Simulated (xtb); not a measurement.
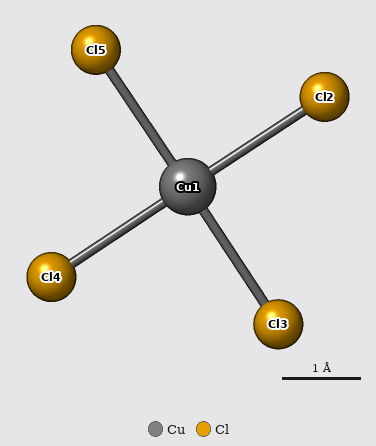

Fig. 1: The structure (ball-and-stick view, seen on its broad side; atoms are numbered from 1 in the order of the input). Sticks mark near contacts. Bond lengths as drawn: Cl–Cu 2.12 Å.

Energy and gradient calculation, with input and output: CuCl$_{4}$

The run: energy and gradient calculation of CuCl$_{4}$, multiplicity 2. Method and program: GFN1-xTB (xtb 6.7.1).

The geometry comes from this level: GFN2-xTB.

### Input file (coord)
```
$coord angs
     0.0038100    -0.0023500    -0.0001600  Cu
     2.1277100    -0.0206700     0.0075700  Cl
     0.0183900     2.1218000     0.0042600  Cl
    -2.1201500     0.0270600     0.0018800  Cl
    -0.0297500    -2.1258500    -0.0135500  Cl
$end
```

### File .CHRG
```
0
```

### File .UHF
```
1
```

Run on 1 thread of Intel Xeon (Granite Rapids), 64 GiB of memory available, shared host.

Launch command:
```bash
xtb coord --grad --json --gfn 1 -P 1 > xtb.out 2> xtb.err
```

### Output
```
* xtb version 6.7.1
   ID    Z sym.   atoms
    1   29 Cu     1
    2   17 Cl     2-5

           -------------------------------------------------
          |                Calculation Setup                |
           -------------------------------------------------

          program call               : xtb coord --grad --json --gfn 1 -P 1
          coordinate file            : coord
          omp threads                :                     1

           -------------------------------------------------
          |                 G F N 1 - x T B                 |
           -------------------------------------------------

      * Hamiltonian:
        H0-scaling (s, p, d)           1.850000    2.250000    2.000000
        zeta-weighting                 0.000000
      * Dispersion:
        s8                             2.400000
        a1                             0.630000
        a2                             5.000000
        s9                             0.000000
      * Repulsion:
        kExp                           1.500000
        rExp                           1.000000
      * Coulomb:
        alpha                          2.000000
        third order                    atomic
        anisotropic                    false
      * Halogen bond correction:
        rad-scale                      1.300000
        damping                        0.440000

          ...................................................
          :                      SETUP                      :
          :.................................................:
          :  # basis functions                  50          :
          :  # atomic orbitals                  45          :
          :  # shells                           15          :
          :  # electrons                        39          :
          :  # halogen bonds                     0          :
          :  max. iterations                   250          :
          :  Hamiltonian                  GFN1-xTB          :
          :  restarted?                      false          :
          :  GBSA solvation                  false          :
          :  PC potential                    false          :
          :  electronic temp.          300.0000000     K    :
          :  accuracy                    1.0000000          :
          :  -> integral cutoff          0.2500000E+02      :
          :  -> integral neglect         0.1000000E-07      :
          :  -> SCF convergence          0.1000000E-05 Eh   :
          :  -> wf. convergence          0.2000000E-04 e    :
          :  Broyden damping             0.4000000          :
          :  net charge                          0          :
          :  unpaired electrons                  1          :
          ...................................................

 iter      E             dE          RMSdq      gap      omega  full diag
   1    -21.4799100 -0.214799E+02  0.971E+00    1.59       0.0  T
   2    -21.5307583 -0.508483E-01  0.600E+00    1.74       1.0  T
   3    -21.5319291 -0.117080E-02  0.393E+00    1.84       1.0  T
   4    -21.5301704  0.175863E-02  0.305E+00    1.72       1.0  T
   5    -21.5416290 -0.114586E-01  0.937E-01    1.83       1.0  T
   6    -21.5421272 -0.498202E-03  0.724E-01    1.84       1.0  T
   7    -21.5424606 -0.333443E-03  0.495E-01    1.84       1.0  T
   8    -21.5427454 -0.284756E-03  0.192E-01    1.85       1.0  T
   9    -21.5427941 -0.486959E-04  0.563E-02    1.86       1.0  T
  10    -21.5427971 -0.299505E-05  0.305E-02    1.86       1.5  T
  11    -21.5427984 -0.132880E-05  0.346E-03    1.86      12.9  T
  12    -21.5427984 -0.218962E-07  0.498E-04    1.86      89.8  T
  13    -21.5427984  0.344340E-08  0.169E-03    1.86      26.5  T
  14    -21.5427984 -0.384455E-08  0.901E-05    1.86     496.2  T
  15    -21.5427984  0.837375E-11  0.120E-04    1.86     373.2  T

   *** convergence criteria satisfied after 15 iterations ***

         #    Occupation            Energy/Eh            Energy/eV
      -------------------------------------------------------------
         1        2.0000           -0.9385096             -25.5381
       ...           ...                  ...                  ...
        14        2.0000           -0.4776027             -12.9962
        15        1.9997           -0.4731244             -12.8744
        16        1.9997           -0.4731068             -12.8739
        17        1.8622           -0.4672794             -12.7153
        18        1.7976           -0.4668398             -12.7034
        19        1.7970           -0.4668365             -12.7033
        20        1.5439           -0.4657046             -12.6725 (HOMO)
        21                         -0.3974958             -10.8164 (LUMO)
        22                         -0.1429095              -3.8888
        23                         -0.0935618              -2.5459
        24                         -0.0656447              -1.7863
        25                         -0.0648975              -1.7660
       ...                                ...                  ...
        45                          0.7206356              19.6095
      -------------------------------------------------------------
                  HL-Gap            0.0682088 Eh            1.8561 eV
             Fermi-level           -0.4485687 Eh          -12.2062 eV

 SCC (total)                   0 d,  0 h,  0 min,  0.009 sec
 SCC setup                      ...        0 min,  0.000 sec (  0.604%)
 Dispersion                     ...        0 min,  0.000 sec (  0.185%)
 classical contributions        ...        0 min,  0.000 sec (  0.086%)
 integral evaluation            ...        0 min,  0.002 sec ( 23.137%)
 iterations                     ...        0 min,  0.003 sec ( 37.468%)
 molecular gradient             ...        0 min,  0.003 sec ( 36.957%)
 printout                       ...        0 min,  0.000 sec (  1.491%)

         :::::::::::::::::::::::::::::::::::::::::::::::::::::
         ::                     SUMMARY                     ::
         :::::::::::::::::::::::::::::::::::::::::::::::::::::
         :: total energy             -21.531573878213 Eh    ::
         :: gradient norm              0.003569451039 Eh/a0 ::
         :: HOMO-LUMO gap              1.856055982475 eV    ::
         ::.................................................::
         :: SCC energy               -21.542798426812 Eh    ::
         :: -> electrostatic           0.023092248128 Eh    ::
         :: repulsion energy           0.014435073417 Eh    ::
         :: dispersion energy         -0.003210524818 Eh    ::
         :: halogen bond corr.         0.000000000000 Eh    ::
         :: add. restraining           0.000000000000 Eh    ::
         :: total charge               0.000000000000 e     ::
         :::::::::::::::::::::::::::::::::::::::::::::::::::::

           -------------------------------------------------
          |                Property Printout                |
           -------------------------------------------------

    * Orbital Energies and Occupations

         #    Occupation            Energy/Eh            Energy/eV
      -------------------------------------------------------------
         1        2.0000           -0.9385096             -25.5381
       ...           ...                  ...                  ...
         8        2.0000           -0.5232634             -14.2387
         9        2.0000           -0.5221571             -14.2086
        10        2.0000           -0.5183815             -14.1059
        11        2.0000           -0.5033473             -13.6968
        12        2.0000           -0.5033320             -13.6964
        13        2.0000           -0.4850664             -13.1993
        14        2.0000           -0.4776027             -12.9962
        15        1.9997           -0.4731244             -12.8744
        16        1.9997           -0.4731068             -12.8739
        17        1.8622           -0.4672794             -12.7153
        18        1.7976           -0.4668398             -12.7034
        19        1.7970           -0.4668365             -12.7033
        20        1.5439           -0.4657046             -12.6725 (HOMO)
        21                         -0.3974958             -10.8164 (LUMO)
        22                         -0.1429095              -3.8888
        23                         -0.0935618              -2.5459
        24                         -0.0656447              -1.7863
        25                         -0.0648975              -1.7660
        26                         -0.0648834              -1.7656
        27                         -0.0634466              -1.7265
        28                         -0.0624167              -1.6984
        29                         -0.0623082              -1.6955
        30                         -0.0620413              -1.6882
        31                         -0.0619386              -1.6854
       ...                                ...                  ...
        45                          0.7206356              19.6095
      -------------------------------------------------------------
                  HL-Gap            0.0682088 Eh            1.8561 eV
             Fermi-level           -0.4485687 Eh          -12.2062 eV

  Mulliken/CM5 charges         n(s)   n(p)   n(d)
     1Cu    0.83785  1.06304   0.481  0.970  8.710
     2Cl   -0.21298 -0.26929   1.912  5.307 -0.007
     3Cl   -0.20741 -0.26368   1.913  5.301 -0.006
     4Cl   -0.20616 -0.26244   1.913  5.300 -0.006
     5Cl   -0.21130 -0.26763   1.912  5.305 -0.006

Wiberg/Mayer (AO) data.
largest (>0.10) Wiberg bond orders for each atom

 ---------------------------------------------------------------------------
     #   Z sym  total        # sym  WBO       # sym  WBO       # sym  WBO
 ---------------------------------------------------------------------------
     1  29 Cu   3.336 --     2 Cl   0.836     5 Cl   0.835     3 Cl   0.833
                             4 Cl   0.832
     2  17 Cl   1.079 --     1 Cu   0.836     4 Cl   0.118
     3  17 Cl   1.083 --     1 Cu   0.833     5 Cl   0.118
     4  17 Cl   1.084 --     1 Cu   0.832     2 Cl   0.118
     5  17 Cl   1.080 --     1 Cu   0.835     3 Cl   0.118
 ---------------------------------------------------------------------------

Topologies differ in total number of bonds
Writing topology from bond orders to xtbtopo.mol

 dipole moment from electron density (au)
     X       Y       Z
  -0.0221   0.0127  -0.0004  total (Debye):    0.065

           -------------------------------------------------
          | TOTAL ENERGY              -21.531573878213 Eh   |
          | GRADIENT NORM               0.003569451039 Eh/α |
          | HOMO-LUMO GAP               1.856055982475 eV   |
           -------------------------------------------------

------------------------------------------------------------------------
------------------------------------------------------------------------
 total:
 *  cpu-time:     0 d,  0 h,  0 min,  0.014 sec
 * ratio c/w:     1.000 speedup
 SCF:
 *  cpu-time:     0 d,  0 h,  0 min,  0.009 sec
 * ratio c/w:     1.000 speedup
```

### Standard error
```
normal termination of xtb
```

### Results in brief

| quantity | value |
| --- | --- |
| outcome | converged |
| electrons treated | 39 |
| total energy | −21.531574 hartree |
| dispersion energy | −0.003211 hartree |
| basis functions | 50 |
| largest force | 0.099 eV/Å |
| dipole moment | 0.06 D |
| peak memory | 0.07 GiB |
